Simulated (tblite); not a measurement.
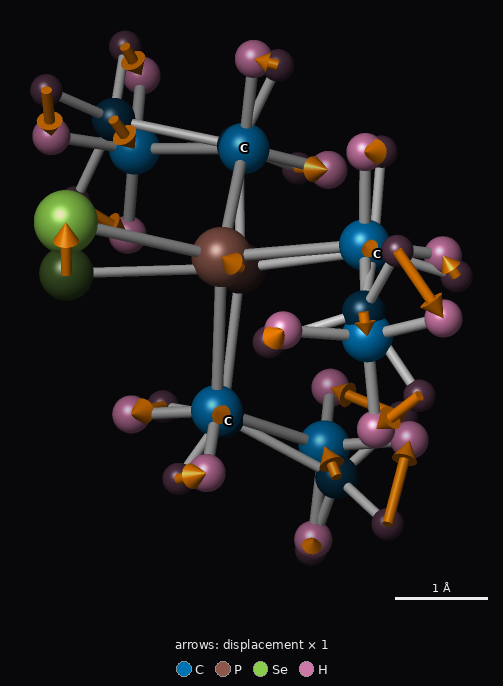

A relaxation of C6H15PSe. The starting structure is drawn faded, the final one solid; orange arrows show the displacements, at their true length. The two geometries are superimposed by the best rigid fit.

A ball-and-stick model, seen from a free direction.

Method: tblite, GFN2-xTB geometry optimisation, gas phase. 

Question: What happened in the run?

Answer: After 121 geometry steps the energy has fallen by 19.6 kcal/mol. An H atom moves most after the best rigid fit: 1.05 Å. By element the largest moves are H 1.05 Å, Se 0.66 Å, C 0.51 Å, P 0.35 Å. Some distances before and after: P–Se 2.187 → 2.095 Å, C–P 1.793 → 1.848 Å, C–C 1.486 → 1.521 Å, C–H 1.116 → 1.090 Å. Among the angles between lasting bonds that change: Se–P–C 94.5° → 111.3°, C–P–C 114.2° → 107.0°, C–P–C 114.5° → 107.5°. Among other motions, groups turn about C–C by about 35°, C–P by about 25°, C–P by about 25°.

Run time: the GFN2-xTB geometry optimisation behind this (23 atoms in its input) needed 1.2 s on one thread of Intel Xeon Platinum 8488C, with a peak memory of 0.18 GiB. The host was shared, so the time is rough.
